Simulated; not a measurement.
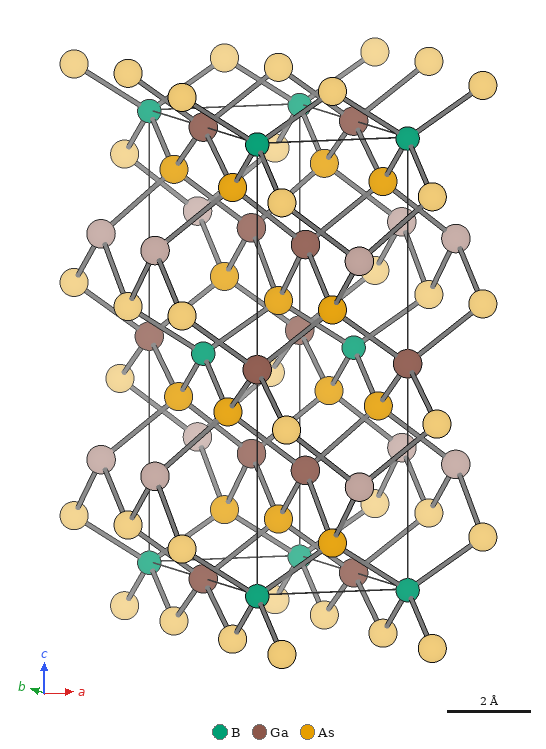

Ball-and-stick representation of a periodic structure, projected slightly off an axis. The edges of the conventional unit cell are marked. Atoms just outside the outline that bond to atoms inside are added, in fainter colours.

Ga$_{3}$BAs$_{4}$, space group Amm2 (No. 38), a = 3.854 Å, b = 7.715 Å, c = 10.962 Å, α = 90.00°, β = 90.00°, γ = 90.00°. Origin of the cell: a structure type filled with these elements by a generator (whether the compound takes this form wasn't checked). Earlier steps of the study may have refined or changed the cell and positions. It went into a calculation with the program.

This one geometry was computed with an electronic-structure code (DFT, plane waves, PAW) at five levels of theory: PBE with spin-orbit coupling, PBE, HSE06, r2SCAN and PBE0. It was relaxed beforehand with r2SCAN.

Which level gives the highest pressure at this volume, and what does that say about its equilibrium volume?

Highest: PBE with spin-orbit coupling (2.6 GPa) and PBE (2.6 GPa), which points to the largest equilibrium volume. Lowest, with the smallest volume: HSE06 (0.3 GPa), r2SCAN (0.0 GPa) and PBE0 (0.1 GPa). Levels within 0.5 GPa of each other can't be told apart.

How does the band gap change with the level of theory?

PBE with spin-orbit coupling: a gap of 0.16 eV, direct; PBE: a gap of 0.21 eV, direct; r2SCAN: a gap of 0.46 eV, direct; HSE06: a gap of 0.91 eV, direct; PBE0: a gap of 1.58 eV, direct.

Collect the results in a table.

| level | cutoff (eV) | k-mesh of the run's cell | gap (eV) | pressure (GPa) |
| --- | --- | --- | --- | --- |
| PBE with spin-orbit coupling | 420 | 6×4×4 | 0.16 | 2.6 |
| PBE | 420 | 6×4×4 | 0.21 | 2.6 |
| HSE06 | 420 | 4×2×2 | 0.91 | 0.3 |
| r2SCAN | 500 | 6×4×4 | 0.46 | 0.0 |
| PBE0 | 420 | 4×2×2 | 1.58 | 0.1 |

Gaps are taken on the k-mesh, the band path or extra points of each run.

Run times: 5 timed runs behind this (inputs of 8 atoms) took 35 s to 5.8 min of wall time each (median 1.8 min), on 4 threads of Intel Xeon at 2.5 GHz (Skylake/Cascade Lake). Of these: PBE band structure, 35 s; r2SCAN single point, 35 s; PBE0 single point, 3.8 min; HSE06 single point, 5.8 min. Launch command: `dft run input.yaml --threads 4 --pin off --max-ram 6451MiB --backend cpu --events-out ev --progress --plain --runs-dir out`. The times give a sense of scale, and aren't a controlled comparison. The hosts were shared with other jobs. The program was a development build.
